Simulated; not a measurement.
# Thickness series of a TiC/SiC/Au junction, part 2 of 7

How fast does the current through TiC/SiC/Au fall with each added layer? The lower electrode is TiC rock salt(111), the upper one Au fcc(111); the barrier is SiC wurtzite(0001) (whole bilayers). In the first transport cell, after relaxation, the nearest pair of electrode and barrier is C–C at 2.88 Å, at a slant, too long for a bond, at the lower face and Au–Si at 2.85 Å, at a slant, at the upper one. A gap without bonds adds to the barrier. All share a net of side 3.062 Å, which strains the lower electrode by +0.0 %, the upper one by +4.1 % and the barrier by -0.9 %, against typed lattice constants near PBE's. The first steps treat the bulk electrodes alone.

PBE DFT, plane waves, PAW files (the session's first sound run).

So far: The starting structure; The strained electrode, 6 atoms, electrode TiC rock salt(111).

### 3. The strained electrode, 3 atoms, electrode Au fcc(111)

System of this step: Au. The structure is trigonal, space group R-3m (No. 166). Conventional cell: a = 3.062 Å, b = 3.062 Å, c = 6.999 Å, α = 90.00°, β = 90.00°, γ = 120.00°. Au has 12 Au at 2.93 to 3.06 Å nearest.

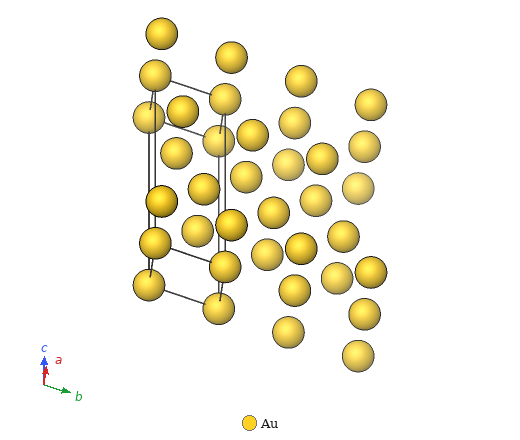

The cell of this step (gold yellow). 2×3×1 cells are drawn. Some periodic images of atoms are drawn too.

The electrode is held to the junction's net and relaxed along the normal; its spacing is used for the ideal lead layers.

input.yaml

```yaml
crystal:
  lattice:
    - [3.062, 0.0, 0.0]
    - [-1.531, 2.6517697864, 0.0]
    - [0.0, 0.0, 6.9988269964]
  atoms:
    - { symbol: Au, position: [0.0, 0.0, 0.0] }
    - { symbol: Au, position: [0.3333333333, 0.6666666667, 0.3333333333] }
    - { symbol: Au, position: [0.6666666667, 0.3333333333, 0.6666666667] }
kpoints:
  mp_grid: { grid: [12, 12, 4] }
scf:
  occupations: { method: fermi_dirac, width: 0.1 }
  max_iter: 150
hamiltonian:
  xc: pbe
relax:
  f_tol: 0.01
  max_steps: 40
  cell: { fix: [a, b, angles] }
```

Launch:

```sh
$ dft run input.yaml --threads 4 --pin off --max-ram 12288MiB --backend cpu --events-out ev --progress --plain --runs-dir out
```

Numbers of over 12 decimals in the logs are rounded to 6 here.

Log:

```text
[...]
Crystal: 3 atoms, lattice volume = 56.829 Å³
Basis set: ecut = 420 eV, 1115 PW (Γ), exchange–correlation on 48×48×96 points (8 copies of the dense FFT grid, shifted against one another)
Bands: 35, of which v1, the nominal top of the filled ones, is band 29 counted from 1 (28 counted from 0)
Symmetry: 36 space group operations
[...]
k-points: 69 of 576
[...]
SCF iter   1: F=—  HF=-39447.925057 eV  |F-HF|=—  |Δ(HF+E_count)|=         —  Δρ=1.46e-3  dr2=2.76e-4  ethr=1.77e-3  ⟨swp⟩=5.7  Hψ=8301  notcnv=0  defer=16
[...]
SCF iter   6: F=-39447.927380 eV  HF=-39447.927380 eV  |F-HF|=5.09e-10  |Δ(HF+E_count)|=   5.62e-9  Δρ=1.15e-6  dr2=4.60e-10  ethr=2.56e-11  ⟨swp⟩=1.4  Hψ=6210  notcnv=0
SCF 1 converged in 6 iterations: F = -39447.927380 eV  dr2 = 4.60e-10
[...]
relax step   1: F+E_penalty+E_count = -39447.92737955 eV  Δ(F+E_penalty+E_count) = +0.000e0 eV  max|allowed force component| = 1.551e-26 eV/Å  Δτ_max = 0.0000 Å  P = -5.759 GPa  Ω = 56.829 Å³  fix = [a, b, alpha, beta, gamma]  reactions: a -6.038, b -6.038 GPa  (6 SCF iters, dr2 threshold 1.00e-7 eV, accepted)
Crystal: 3 atoms, lattice volume = 54.294 Å³
Basis set: ecut = 420 eV, 1043 PW (Γ), exchange–correlation on 48×48×96 points (8 copies of the dense FFT grid, shifted against one another)
[...]
SCF iter   5: F=-39447.946775 eV  HF=-39447.946775 eV  |F-HF|=3.35e-8  |Δ(HF+E_count)|=   7.79e-7  Δρ=1.59e-5  dr2=1.54e-7  ethr=5.26e-10  ⟨swp⟩=4.0  Hψ=7758  notcnv=0
SCF 2 converged in 5 iterations: F = -39447.946775 eV  dr2 = 1.54e-7
relax step   2: F+E_penalty+E_count = -39447.94677540 eV  Δ(F+E_penalty+E_count) = -1.940e-2 eV  max|allowed force component| = 5.011e-28 eV/Å  Δτ_max = 0.0000 Å  P = +0.681 GPa  Ω = 54.294 Å³  energy of the carried Pulay correction = +8.009e-4 eV  fix = [a, b, alpha, beta, gamma]  reactions: a -0.776, b -0.776 GPa  (5 SCF iters, dr2 threshold 3.00e-7 eV, accepted)
Crystal: 3 atoms, lattice volume = 55.330 Å³
Basis set: ecut = 420 eV, 1103 PW (Γ), exchange–correlation on 48×48×96 points (8 copies of the dense FFT grid, shifted against one another)
[...]
SCF iter   1: F=—  HF=-39447.956203 eV  |F-HF|=—  |Δ(HF+E_count)|=         —  Δρ=1.85e-3  dr2=1.29e-3  ethr=1.45e-6  ⟨swp⟩=2.0  Hψ=12059  notcnv=0
eigensolver tolerance schedule calibrated: the retry pair's looser diagonalisation under-reported the residual by θ = 0.36 (0.11/decade); ethr = c·dr2/N_el runs at the constant in force after the calibration composes with the one it found (an armed cap, an earlier calibration), c = 8.8e-2
[...]
SCF iter   2: F=—  HF=-39447.955954 eV  |F-HF|=—  |Δ(HF+E_count)|=   2.49e-4  Δρ=9.81e-4  dr2=3.09e-4  ethr=1.45e-6  ⟨swp⟩=2.4  Hψ=3481  notcnv=0
[...]
SCF iter   4: F=-39447.955902 eV  HF=-39447.955902 eV  |F-HF|=1.22e-7  |Δ(HF+E_count)|=   5.11e-6  Δρ=2.99e-5  dr2=2.16e-7  ethr=4.62e-10  ⟨swp⟩=3.0  Hψ=9976  notcnv=0
SCF 3 converged in 4 iterations: F = -39447.955902 eV  dr2 = 2.16e-7
relax step   3: F+E_penalty+E_count = -39447.95590221 eV  Δ(F+E_penalty+E_count) = -9.127e-3 eV  max|allowed force component| = 2.290e-26 eV/Å  Δτ_max = 0.0000 Å  P = -2.282 GPa  Ω = 55.330 Å³  energy of the carried Pulay correction = +4.694e-4 eV  fix = [a, b, alpha, beta, gamma]  reactions: a -3.150, b -3.150 GPa  (4 SCF iters, dr2 threshold 3.00e-7 eV, accepted)
[...]
relax step   4: F+E_penalty+E_count = -39447.95619598 eV  Δ(F+E_penalty+E_count) = -2.938e-4 eV  max|allowed force component| = 8.647e-27 eV/Å  Δτ_max = 0.0000 Å  P = -1.920 GPa  Ω = 55.194 Å³  energy of the carried Pulay correction = +5.127e-4 eV  fix = [a, b, alpha, beta, gamma]  reactions: a -2.859, b -2.859 GPa  (3 SCF iters, dr2 threshold 3.00e-7 eV, accepted)
[...]
SCF iter   5: F=-39447.955659 eV  HF=-39447.955659 eV  |F-HF|=7.28e-12  |Δ(HF+E_count)|=  1.60e-10  Δρ=1.38e-7  dr2=1.09e-11  ethr=1.00e-12  ⟨swp⟩=5.0  Hψ=9791  notcnv=0
SCF 5 converged in 5 iterations: F = -39447.955659 eV  dr2 = 1.09e-11
relax step   5: F+E_penalty+E_count = -39447.95565902 eV  Δ(F+E_penalty+E_count) = +5.370e-4 eV  max|allowed force component| = 6.141e-29 eV/Å  Δτ_max = 0.0000 Å  P = -1.917 GPa  Ω = 55.194 Å³  fix = [a, b, alpha, beta, gamma]  reactions: a -2.855, b -2.855 GPa  stress off target by 3.99e-2 GPa on what of the cell is left free  SCF on the basis re-selected at this cell (its energy is not comparable with the rows above)  (5 SCF iters)
basis re-selected at this cell: Δ(F+E_penalty+E_count) = +5.370e-4 eV, ΔP = +0.004 GPa vs the last step (what re-selecting the basis moved, of the pressure what is left beyond the Pulay correction that the steps carried, after the strain that the cell walked since its last selection, with what the two solves' SCF thresholds leave and, on support functions, any second-order correction that the steps lacked; it is no m [...]
SCF converged after 5 iterations
Free energy (F): -39447.955659 eV
[...]
Internal energy: -39447.932566 eV  (E = F + TS)
E sigma→0 (E₀):  -39447.944113 eV
Entropy (-TS):   -0.023093 eV (-7.698 meV/atom)
Fermi energy:    18.579228 eV
[...]
--- Stress (GPa, compression-positive) ---
       -2.855034      -0.000000       0.000000
       -0.000000      -2.855034      -0.000000
        0.000000      -0.000000      -0.039907
  P = ⅓ Tr σ = -1.9167 GPa (-19.167 kbar)
--- Relaxed structure (4 steps of the walk, 4 accepted, 1 SCFs on fresh bases) ---
[...]
cell:  # Å, volume = 55.1940 Å³
    - [3.062000, 0, 0]
    - [-1.531000, 2.651770, 0]
    - [0, 0, 6.797527]
  atoms:
    - { symbol: Au, position: [0, 0, 0] }
    - { symbol: Au, position: [0.333333, 0.666667, 0.333333] }
    - { symbol: Au, position: [0.666667, 0.333333, 0.666667] }
```

It took 6.2 s on 4 threads of Arm Neoverse V1, shared host; peak memory 0.41 GiB; 23 s of CPU time.

The steps of the relaxation:

| step | energy less that of the first step (eV) | largest force component (eV/Å) | pressure (GPa) | volume (Å³) |
| --- | --- | --- | --- | --- |
| 1 | 0.0000 | 0.0000 | -5.76 | 56.83 |
| 2 | -0.0194 | 0.0000 | 0.68 | 54.29 |
| 3 | -0.0285 | 0.0000 | -2.28 | 55.33 |
| 4 | -0.0288 | 0.0000 | -1.92 | 55.19 |
| 5* | -0.0283 | 0.0000 | -1.92 | 55.19 |

Relaxation steps marked * repeat the geometry before them on a plane-wave basis chosen anew for their cell, so energy and pressure can jump there.

Forces are held to the 36 operations that the run works with; a distortion that breaks them can't arise in this run.

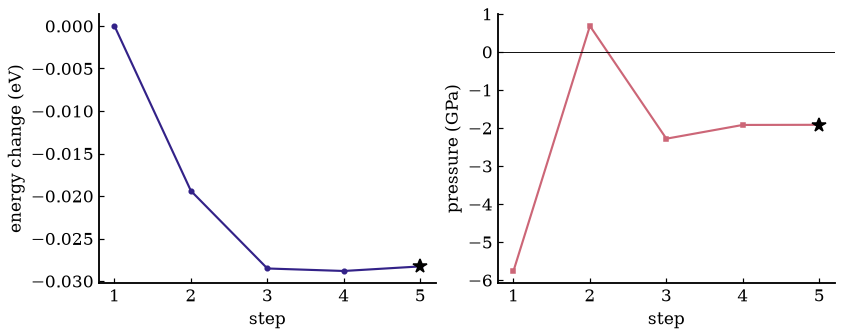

Energy and pressure along the relaxation. Stars mark steps on a basis chosen anew.

| conventional cell, symmetrised | before | after | change |
| --- | --- | --- | --- |
| a (Å) | 3.062 | 3.062 | +0.0 % |
| b (Å) | 3.062 | 3.062 | +0.0 % |
| c (Å) | 6.999 | 6.798 | -2.9 % |
| volume (Å³/atom) | 18.94 | 18.40 | -2.9 % |

The relaxed structure:

```
Au
1.0
     3.06200    0.00000    0.00000
    -1.53100    2.65177    0.00000
     0.00000    0.00000    6.79753
Au
3
Direct
  0.00000 0.00000 0.00000
  0.33333 0.66667 0.33333
  0.66667 0.33333 0.66667
```

This step gave:

```
free energy  : -39447.9557 eV
Fermi energy : 18.58 eV
pressure     : -1.917 GPa
```

(Part 2 of 7 ends here.)

[Logs are printed without paths, hosts, clocks, repeated set-up lines and the standing remarks that a program may print on its own settings, such as how far it seeks lower states.]

[Hosts, paths, dates, database ids (printed as entryN), source tags and the programs' standing remarks are cut or masked in the printed files.]
